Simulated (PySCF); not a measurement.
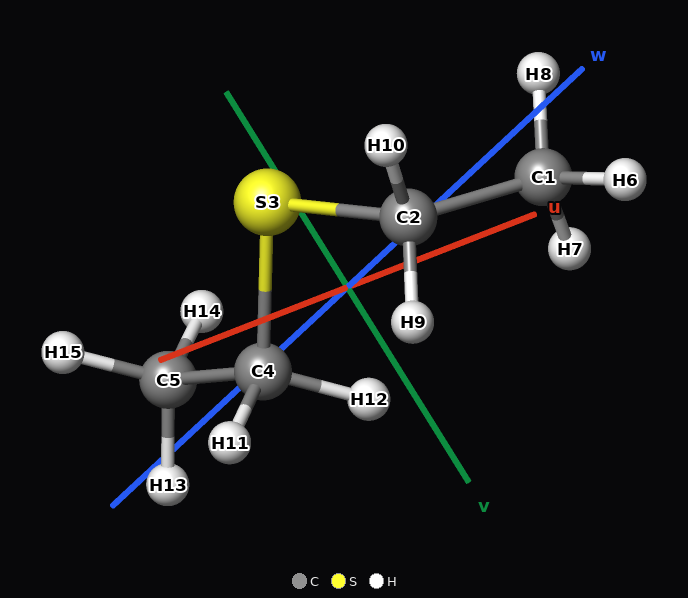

The lines u, v and w are the principal axes of the g tensor. The species has charge +1 and is a spin doublet. Computed geometry: GFN2-xTB optimisation. No frequency run is at hand to confirm it as a minimum. Method: UKS B3LYP, pcH-1 on C H S, non-relativistic, mean-field spin-orbit, GIAO (PySCF 2.14.0). The run warned: orbitally degenerate or nearly so: second-order g, spin-orbit hyperfine and D do not apply.

Question: Along which axis does g lie farthest from the free-electron value?

Answer: Along w (close to the long direction C1···C5): the shift is 31620 ppm.

Give the principal values and shifts.

```
axis        g  shift (ppm)
   u  2.00222         −103
   v  2.01858        16266
   w  2.03394        31620
```

The PySCF run behind this (15 atoms in its input) needed 34 s on one thread of Arm Neoverse V2, with a peak memory of 0.88 GiB. The host was shared with other jobs.
